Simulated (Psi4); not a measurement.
# C2H2O: single-point calculation (part 1 of 2)

System: C2H2O, multiplicity 3.
Method: CCSD(T)/aug-cc-pVDZ, UHF (Psi4 1.11).

The geometry is that of the parent species in another charge or spin state. The geometry comes from this level: PBE0-D4/def2-TZVP.

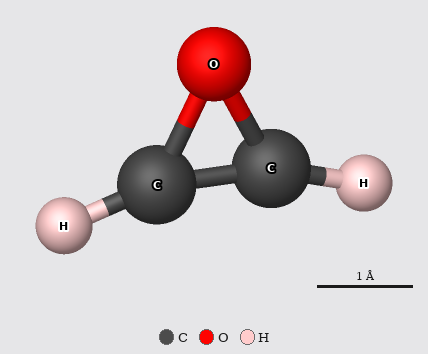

The structure as given in the input (ball-and-stick view, seen at a tilt).

The input (calc.py):
```python
import psi4

psi4.set_memory('1600 MB')
psi4.set_num_threads(1)
psi4.core.set_output_file('c2h2o.out', False)

geom = psi4.geometry("""
0 3
C     -0.550820    -0.179980    -0.281690
C      0.460490     0.413850     0.178260
O      0.401180    -1.038480     0.459010
H     -1.479160    -0.375050    -0.779730
H      1.168330     1.179640     0.424140
units angstrom
symmetry c1
no_reorient
no_com
""")

psi4.set_options({
    'basis': 'aug-cc-pVDZ',
    'reference': 'uhf',
    'puream': True,
    'e_convergence': 1e-09,
    'd_convergence': 1e-08,
    'scf_type': 'pk',
    'num_frozen_docc': 3,
    'maxiter': 100,
})

e_tot = psi4.energy('ccsd(t)')
print(f'total energy {e_tot:.8f} hartree = {e_tot * 27.211386:.5f} eV')
for k, v in sorted(psi4.core.scalar_variables().items()):
    print(f'{k:45s} {v:18.10f}')
```

Launched with:
```bash
python calc.py
```

Output:
```
=> Loading Basis Set <=

    Name: AUG-CC-PVDZ
    Role: ORBITAL
    Keyword: BASIS

         ---------------------------------------------------------
                                   SCF
                              UHF Reference
                        1 Threads,   1525 MiB Core
         ---------------------------------------------------------

  ==> Geometry <==

    Molecular point group: c1
    Full point group: C1

    Geometry (in Angstrom), charge = 0, multiplicity = 3:

       Center              X                  Y                   Z               Mass
    ------------   -----------------  -----------------  -----------------  -----------------
         C           -0.550820000000    -0.179980000000    -0.281690000000    12.000000000000
         C            0.460490000000     0.413850000000     0.178260000000    12.000000000000
         O            0.401180000000    -1.038480000000     0.459010000000    15.994914619570
         H           -1.479160000000    -0.375050000000    -0.779730000000     1.007825032230
         H            1.168330000000     1.179640000000     0.424140000000     1.007825032230

  Running in c1 symmetry.

  Rotational constants: A =      1.12370  B =      0.70025  C =      0.43141 [cm^-1]
  Rotational constants: A =  33687.55427  B =  20992.92366  C =  12933.32251 [MHz]
  Nuclear repulsion =   61.888748812203964

  Charge       = 0
  Multiplicity = 3
  Electrons    = 22
  Nalpha       = 12
  Nbeta        = 10

  ==> Algorithm <==

  SCF Algorithm Type is PK.
  DIIS enabled.
  MOM disabled.
  Fractional occupation disabled.
  Guess Type is SAD.
  Energy threshold   = 1.00e-09
  Density threshold  = 1.00e-08
  Integral threshold = 1.00e-12

  ==> Primary Basis <==

  Basis Set: AUG-CC-PVDZ
    Blend: AUG-CC-PVDZ
    Number of shells: 37
    Number of basis functions: 87
    Number of Cartesian functions: 93
    Spherical Harmonics?: true
    Max angular momentum: 2

  ==> Integral Setup <==

  Using in-core PK algorithm.
   Calculation information:
      Number of atoms:                   5
      Number of AO shells:              37
      Number of primitives:             89
      Number of atomic orbitals:        93
      Number of basis functions:        87

      Integral cutoff                 1.00e-12
      Number of threads:                 1

  Performing in-core PK
  Using 14657412 doubles for integral storage.
  We computed 247456 shell quartets total.
  Whereas there are 247456 unique shell quartets.

  ==> DiskJK: Disk-Based J/K Matrices <==

    J tasked:                  Yes
    K tasked:                  Yes
    wK tasked:                  No
    Memory [MiB]:             1144
    Schwarz Cutoff:          1E-12

  Minimum eigenvalue in the overlap matrix is 3.8015667121E-05.
  Reciprocal condition number of the overlap matrix is 4.8340686816E-06.
    Using symmetric orthogonalization.

  ==> Pre-Iterations <==

  SCF Guess: Superposition of Atomic Densities via on-the-fly atomic UHF (no occupation information).

   -------------------------
    Irrep   Nso     Nmo
   -------------------------
     A         87      87
   -------------------------
    Total      87      87
   -------------------------

  ==> Iterations <==

                        Total Energy        Delta E     RMS |[F,P]|

   @UHF iter SAD:  -150.83326860317842   -1.50833e+02   0.00000e+00
   @UHF iter   1:  -151.49274986313662   -6.59481e-01   2.74850e-03 DIIS/ADIIS
   @UHF iter   2:  -151.52686381200425   -3.41139e-02   1.05510e-03 DIIS/ADIIS
   @UHF iter   3:  -151.53085158078031   -3.98777e-03   5.85202e-04 DIIS/ADIIS
   @UHF iter   4:  -151.53227000309388   -1.41842e-03   2.09985e-04 DIIS/ADIIS
   @UHF iter   5:  -151.53255652881163   -2.86526e-04   8.22071e-05 DIIS
   @UHF iter   6:  -151.53266046099444   -1.03932e-04   4.95636e-05 DIIS
   @UHF iter   7:  -151.53271836829748   -5.79073e-05   3.03890e-05 DIIS
   @UHF iter   8:  -151.53275322020787   -3.48519e-05   2.07831e-05 DIIS
   @UHF iter   9:  -151.53277679345166   -2.35732e-05   9.58012e-06 DIIS
   @UHF iter  10:  -151.53278242514128   -5.63169e-06   2.59272e-06 DIIS
   @UHF iter  11:  -151.53278263242223   -2.07281e-07   1.11728e-06 DIIS
   @UHF iter  12:  -151.53278265558862   -2.31664e-08   5.40996e-07 DIIS
   @UHF iter  13:  -151.53278266228020   -6.69158e-09   1.76011e-07 DIIS
   @UHF iter  14:  -151.53278266294095   -6.60748e-10   6.82018e-08 DIIS
   @UHF iter  15:  -151.53278266302178   -8.08313e-11   2.80108e-08 DIIS
   @UHF iter  16:  -151.53278266303357   -1.17950e-11   1.10887e-08 DIIS
   @UHF iter  17:  -151.53278266303542   -1.84741e-12   3.21188e-09 DIIS
  Energy and wave function converged.

  ==> Post-Iterations <==

   @Spin Contamination Metric:   3.055238786E-02
   @S^2 Expected:                2.000000000E+00
   @S^2 Observed:                2.030552388E+00
   @S   Expected:                1.000000000E+00
   @S   Observed:                1.000000000E+00

    Orbital Energies [Eh]
    ---------------------

    Alpha Occupied:

       1A    -20.663973     2A    -11.309185     3A    -11.306918
       4A     -1.458203     5A     -1.025778     6A     -0.848000
       7A     -0.728599     8A     -0.699319     9A     -0.570709
      10A     -0.559903    11A     -0.464608    12A     -0.255000

    Alpha Virtual:

      13A      0.034614    14A      0.039089    15A      0.079734
      16A      0.101619    17A      0.113308    18A      0.128523
      19A      0.136372    20A      0.142680    21A      0.169420
      22A      0.217218    23A      0.249854    24A      0.250254
      25A      0.258944    26A      0.271643    27A      0.306773
      28A      0.321063    29A      0.333904    30A      0.384456
      31A      0.420151    32A      0.442995    33A      0.456315
      34A      0.486356    35A      0.502770    36A      0.503688
      37A      0.538286    38A      0.543834    39A      0.572107
      40A      0.593736    41A      0.618652    42A      0.704951
      43A      0.731346    44A      0.741928    45A      0.785028
      46A      0.798955    47A      0.809358    48A      0.881113
      49A      0.903497    50A      1.033067    51A      1.056172
      52A      1.088720    53A      1.153060    54A      1.176411
      55A      1.219197    56A      1.302005    57A      1.413139
      58A      1.439754    59A      1.447217    60A      1.449568
      61A      1.546531    62A      1.559771    63A      1.616911
      64A      1.630671    65A      1.792006    66A      1.804817
      67A      1.821132    68A      1.835569    69A      1.883680
      70A      1.930782    71A      1.951221    72A      2.131095
      73A      2.180170    74A      2.320689    75A      2.550638
      76A      2.575676    77A      2.619507    78A      2.646393
      79A      2.772691    80A      3.113912    81A      3.410230
      82A      3.671892    83A      3.678154    84A      3.737479
      85A      3.836233    86A      3.875904    87A      4.001864

    Beta Occupied:

       1A    -20.643365     2A    -11.287035     3A    -11.284798
       4A     -1.402289     5A     -0.938731     6A     -0.784148
       7A     -0.705661     8A     -0.555636     9A     -0.538265
      10A     -0.485644

    Beta Virtual:

      11A      0.035905    12A      0.040213    13A      0.054015
      14A      0.082892    15A      0.114333    16A      0.116090
      17A      0.130231    18A      0.130638    19A      0.141809
      20A      0.174100    21A      0.220630    22A      0.264554
      23A      0.265153    24A      0.266594    25A      0.271608
      26A      0.290106    27A      0.313509    28A      0.337658
      29A      0.339498    30A      0.405988    31A      0.422749
      32A      0.470060    33A      0.474608    34A      0.497597
      35A      0.518545    36A      0.540699    37A      0.545558
      38A      0.557476    39A      0.609275    40A      0.617925
      41A      0.628582    42A      0.723564    43A      0.738844
      44A      0.782112    45A      0.808689    46A      0.851429
      47A      0.872412    48A      0.889863    49A      0.908383
      50A      1.064814    51A      1.084099    52A      1.097732
      53A      1.183949    54A      1.199576    55A      1.227413
      56A      1.320265    57A      1.419467    58A      1.450275
      59A      1.468100    60A      1.530390    61A      1.578349
      62A      1.604265    63A      1.618301    64A      1.660555
      65A      1.811279    66A      1.836444    67A      1.848719
      68A      1.884515    69A      1.936116    70A      1.964394
      71A      1.965709    72A      2.157675    73A      2.193229
      74A      2.330556    75A      2.556013    76A      2.593969
      77A      2.639431    78A      2.684215    79A      2.787242
      80A      3.123427    81A      3.425628    82A      3.714039
      83A      3.723118    84A      3.792865    85A      3.844410
      86A      3.885383    87A      4.009918

    Final Occupation by Irrep:
              A
    DOCC [    10 ]
    SOCC [     2 ]
    NA   [    12 ]
    NB   [    10 ]

  @UHF Final Energy:  -151.53278266303542

   => Energetics <=

    Nuclear Repulsion Energy =             61.8887488122039642
    One-Electron Energy =                -328.3272975099690711
    Two-Electron Energy =                 114.9057660347296803
    Total Energy =                       -151.5327826630354195

  UHF NO Occupations:
  HONO-2 :   10  A 1.9933342
  HONO-1 :   11  A 1.0000000
  HONO-0 :   12  A 1.0000000
  LUNO+0 :   13  A 0.0066658
  LUNO+1 :   14  A 0.0043876
  LUNO+2 :   15  A 0.0032227
  LUNO+3 :   16  A 0.0006220

Computation Completed

Properties will be evaluated at   0.000000,   0.000000,   0.000000 [a0]

Properties computed using the SCF density matrix

 Multipole Moments:

 ------------------------------------------------------------------------------------
     Multipole            Electronic (a.u.)      Nuclear  (a.u.)        Total (a.u.)
 ------------------------------------------------------------------------------------

 L = 1.  Multiply by 2.5417464519 to convert [e a0] to [Debye]
 Dipole X            :         -4.7192946            4.4533853           -0.2659094
 Dipole Y            :         12.2154136          -11.5273861            0.6880275
 Dipole Z            :         -5.3986560            5.0945316           -0.3041245
 Magnitude           :                                                    0.7978605

 ------------------------------------------------------------------------------------

	total time  =          4 seconds =       0.07 minutes
 MINTS: Wrapper to libmints.

   Calculation information:
      Number of threads:                 1
      Number of atoms:                   5
      Number of AO shells:              37
      Number of SO shells:              37
      Number of primitives:             89
      Number of atomic orbitals:        93
      Number of basis functions:        87

      Number of irreps:                  1
      Integral cutoff                 1.00e-12
      Number of functions per irrep: [  87 ]

 OEINTS: Overlap, kinetic, potential, dipole, and quadrupole integrals
         stored in file 35.

      Computing two-electron integrals...done
      Computed 7226781 non-zero two-electron integrals.
        Stored in file 33.

	Wfn Parameters:
	--------------------
	Wavefunction         = CCSD_T
	Number of irreps     = 1
	Number of MOs        = 87
	Number of active MOs = 84
	AO-Basis             = NONE
	Semicanonical        = false
	Reference            = UHF
	Print Level          = 1
```

Timing: the Psi4 run behind this (5 atoms in its input) took 98 s of wall time on one thread of AMD EPYC 7R43 (Zen 3). The host was shared with other jobs.
